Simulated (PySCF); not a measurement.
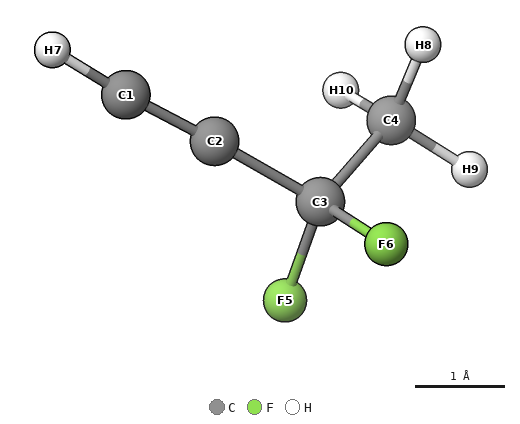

Starting structure of C4H4F2. A ball-and-stick model, seen at a tilt.

The start comes from GFN2-xTB. Its atoms were then displaced at random by about 0.01 Å.

Computed with PySCF 2.14.0, density-fitted response routines, PBE0-D3(BJ)/def2-SVP geometry optimisation, gas phase.

```xyz
10

C     2.2961    0.3433    0.3073
C     1.1520   -0.0170    0.1130
C    -0.2172   -0.4962   -0.1417
C    -1.2113    0.2861    0.6444
F    -0.2835   -1.8322    0.1637
F    -0.4776   -0.4251   -1.4750
H     3.2608    0.7131    0.4776
H    -1.1883    1.3371    0.3572
H    -2.2309   -0.1137    0.4394
H    -1.0496    0.1838    1.7220
```

**Predict the outcome.**

Over 6 geometry steps the energy falls by 6.13 kJ/mol. The atom that moves furthest after the best rigid fit is C2 (0.040 Å). Largest moves by element: C 0.040 Å, F 0.034 Å, H 0.034 Å. Among the contacts that change: C1–H7 1.047 → 1.075 Å, C3–C4 1.489 → 1.508 Å, C4–H9 1.114 → 1.099 Å, C3–F5 1.372 → 1.359 Å. Among the angles between lasting bonds that change: H9–C4–H10 106.4° → 109.6°, C2–C1–H7 176.5° → 179.5°, C2–C3–C4 111.0° → 113.6°. Cost: 38 s on 1 thread of Arm Neoverse N1 (shared host).

The structure at the end:

```xyz
10

C     2.2927    0.3600    0.3005
C     1.1733   -0.0442    0.0937
C    -0.2085   -0.4992   -0.1354
C    -1.2375    0.2795    0.6458
F    -0.2999   -1.8155    0.1889
F    -0.4868   -0.4068   -1.4619
H     3.2926    0.7127    0.4794
H    -1.1979    1.3403    0.3665
H    -2.2303   -0.1266    0.4082
H    -1.0472    0.1789    1.7221
```
